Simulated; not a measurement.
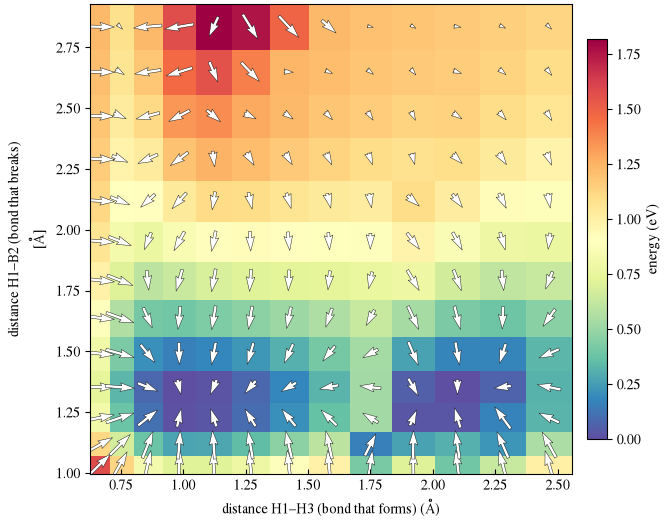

Energy landscape of the reacting system BH₄ (fragments BH₄ where the first distance is long, H₂ + BH₂ where the second is long), spin multiplicity 2. 
- Coordinates scanned: (1) distance H1–H3 (bond that forms); (2) distance H1–B2 (bond that breaks).
- Relaxed at each point: all other coordinates.
- The grid has 13 × 13 points.
- Points are written as (first, second).
- All energies are given in eV relative to the lowest grid point.
- Energies and slopes of some neighbouring points disagree (a jump in structure or state, or too coarse a mesh).
- All numbers below come from UKS r2SCAN-D4/def2-TZVP.

In the figure: one coloured cell a grid point, arrows along the force (downhill), their lengths compressed. 

Q: Summarise what can be read from the map.

A: The lowest grid point is at (2.099 Å, 1.353 Å). Some other grid points that lie below all their computed neighbours, which need not make them true minima: (0.984 Å, 1.353 Å) (0.0025 eV higher). The highest grid point, (1.122 Å, 2.835 Å), lies 1.82 eV above the lowest.

The whole map (169 points run) took 23 min on 1 thread of Arm Neoverse V2 (shared host).
